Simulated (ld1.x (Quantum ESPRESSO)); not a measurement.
## Run report: Gd, pseudopotential generation

Gadolinium (Gd, Z = 64), core [Kr] 4d10, reference valence 4f7 5s2 5p6 5d1 6s2 6p0, valence charge 18. Level asked for: RRKJ potential, PBE, scalar-relativistic, made with ld1.x (Quantum ESPRESSO) 7.5.

### Input file
```
 &input
   title='Gd', zed=64., rel=1, dft='PBE', iswitch=3,
   config='[Xe] 4f7 5d1 6s2 6p0',
   nld=4, rlderiv=3.25, eminld=-6.0, emaxld=5.0, deld=0.02
 /
 &inputp
   pseudotype=2, tm=.false., lloc=-2, rcloc=0.80,
   nlcc=.false.,
   file_pseudopw='Gd.UPF', file_wfcaegen='ae.wfc', file_wfcncgen='nc.wfc', file_beta='beta', file_chi='chi'
 /
4
5S  1  0   2.00   0.00  2.35  2.35  0.0
5P  2  1   6.00   0.00  1.50  1.50  0.0
5D  3  2   1.00   0.00  3.00  3.00  0.0
4F  4  3   7.00   0.00  0.85  0.85  0.0
 &test
   configts(1)='4f7 5s2 5p6 5d1 6s2 6p0'
 /
```

Hardware: 1 CPU thread, shared host.

Run as:
```bash
ld1.x < Gd.in > Gd.out
```

### Log
```
     Program LD1 v.7.5
     --------------------------- All-electron run ----------------------------

     Gd
     scalar relativistic calculation

     atomic number is 64.00
     dft =PBE   lsd =0 sic =0 latt =0  beta=0.20 tr2=1.0E-14
     Exchange-correlation= PBE
                           (   1   4   3   4   0   0   0)
     mesh =1263 r(mesh) = 101.10069 a.u. xmin = -7.00 dx = 0.01250
     1 Ry =  13.60569312 eV, c = 137.03599908

     n l     nl                  e(Ry)          e(Ha)          e(eV)
     1 0     1S 1( 2.00)     -3682.6465     -1841.3232    -50104.9578
     2 0     2S 1( 2.00)      -608.0523      -304.0261     -8272.9725
     2 1     2P 1( 6.00)      -541.0631      -270.5315     -7361.5380
     3 0     3S 1( 2.00)      -134.8010       -67.4005     -1834.0609
     3 1     3P 1( 6.00)      -114.0520       -57.0260     -1551.7563
     4 0     4S 1( 2.00)       -27.1531       -13.5766      -369.4372
     4 1     4P 1( 6.00)       -20.3145       -10.1572      -276.3922
     3 2     3D 1(10.00)       -86.6770       -43.3385     -1179.3013
     5 0     5S 1( 2.00)        -3.6558        -1.8279       -49.7402
     5 1     5P 1( 6.00)        -2.0039        -1.0019       -27.2641
     4 2     4D 1(10.00)       -10.8571        -5.4285      -147.7178
     4 3     4F 1( 7.00)        -0.6392        -0.3196        -8.6969
     5 2     5D 1( 1.00)        -0.1862        -0.0931        -2.5327
     6 0     6S 1( 2.00)        -0.3032        -0.1516        -4.1258
     6 1     6P 1( 0.00)        -0.0980        -0.0490        -1.3329

     final scf error:  4.0E-15 reached in  34 iterations

     Etot =  -22542.247590 Ry,  -11271.123795 Ha, -306702.903007 eV

     Ekin =   24207.990307 Ry,   12103.995153 Ha,  329366.487240 eV
     Encl =  -54990.239645 Ry,  -27495.119823 Ha, -748180.325376 eV
     Eh   =    8737.032733 Ry,    4368.516366 Ha,  118873.386168 eV
     Exc  =    -497.030984 Ry,    -248.515492 Ha,   -6762.451039 eV

     normalization and overlap integrals

     s(1S/1S) =  1.000000  <r> =   0.0219  <r2> =    0.0007  r(max) =   0.0140
     s(2S/2S) =  1.000000  <r> =   0.0933  <r2> =    0.0103  r(max) =   0.0794
     s(2P/2P) =  1.000000  <r> =   0.0824  <r2> =    0.0083  r(max) =   0.0642
     s(3S/3S) =  1.000000  <r> =   0.2444  <r2> =    0.0682  r(max) =   0.2239
     s(3P/3P) =  1.000000  <r> =   0.2430  <r2> =    0.0684  r(max) =   0.2212
     s(4S/4S) =  1.000000  <r> =   0.5528  <r2> =    0.3448  r(max) =   0.5174
     s(4P/4P) =  1.000000  <r> =   0.5851  <r2> =    0.3893  r(max) =   0.5372
     s(3D/3D) =  1.000000  <r> =   0.2212  <r2> =    0.0575  r(max) =   0.1811
     s(5S/5S) =  1.000000  <r> =   1.3324  <r2> =    1.9970  r(max) =   1.1956
     s(5P/5P) =  1.000000  <r> =   1.5609  <r2> =    2.7695  r(max) =   1.3547
     s(4D/4D) =  1.000000  <r> =   0.6359  <r2> =    0.4690  r(max) =   0.5577
     s(4F/4F) =  1.000000  <r> =   0.8661  <r2> =    0.9898  r(max) =   0.5647
     s(5D/5D) =  1.000000  <r> =   2.8481  <r2> =   10.0759  r(max) =   1.9467
     s(6S/6S) =  1.000000  <r> =   3.9903  <r2> =   18.1072  r(max) =   3.3741
     s(6P/6P) =  1.000000  <r> =   5.6409  <r2> =   36.7719  r(max) =   4.5545

     ------------------------ End of All-electron run ------------------------

     --------------------- Generating NC pseudopotential ---------------------

      Generating local potential from pseudized AE potential:
      Matching radius rcloc =   0.8000
      Enforcing V''(0)=0 (lloc=-2)

      Local pseudo, rcloc= 0.791 Estimated cut-off energy=    49.91 Ry

      Wfc   5S  rcut= 2.378  Estimated cut-off energy=       24.25 Ry
      This function has    0 nodes for 0 < r <    2.378

      Wfc   5P  rcut= 1.516  Estimated cut-off energy=       76.54 Ry
     l=   1 Node at 0.35120574
      This function has    1 nodes for 0 < r <    1.516

 %%%%%%%%%%%%%%%%%%%%%%%%%%%%%%%%%%%%%%%%%%%%%%%%%%%%%%%%%%%%%%%%%%%%%%%%%%%%%%
     Error in routine compute_phi (1):
     phi has nodes before r_c
 %%%%%%%%%%%%%%%%%%%%%%%%%%%%%%%%%%%%%%%%%%%%%%%%%%%%%%%%%%%%%%%%%%%%%%%%%%%%%%

     stopping ...
```

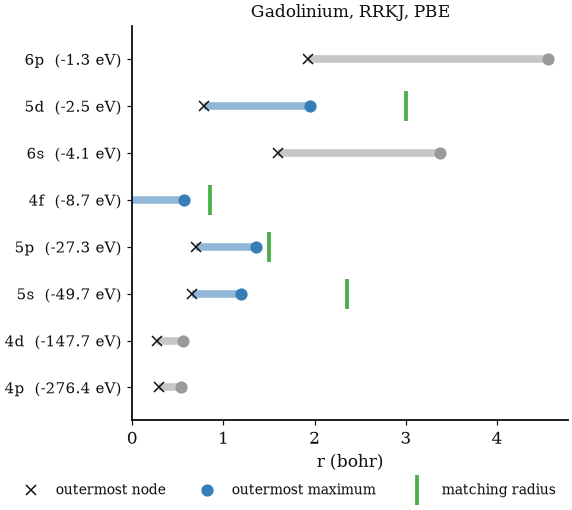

Outer shells of the all-electron reference atom: each bar runs from the outermost node (or the nucleus) to the outermost maximum of u(r); the tick is the radius chosen for the pseudo-wave. Shells without a tick have no pseudo-wave of their own. Levels, nodes and maxima are from ld1.x, scalar-relativistic.

- Radii against the shells: 5s: 2.35 bohr, outside the maximum; 5p: 1.50 bohr, outside the maximum; 4f: 0.85 bohr, outside the maximum; 5d: 3.00 bohr, outside the maximum.

### Outcome

```
quantity                value
 outcome  ended with an error
```

### What went wrong

The generator stopped with the message “compute_phi: phi has nodes before r_c”. In words: the RRKJ expansion in Bessel functions gave a pseudo-wave with a node inside its radius.

The calculation behind this lasted 0.18 s of wall time on one thread (processor not recorded).
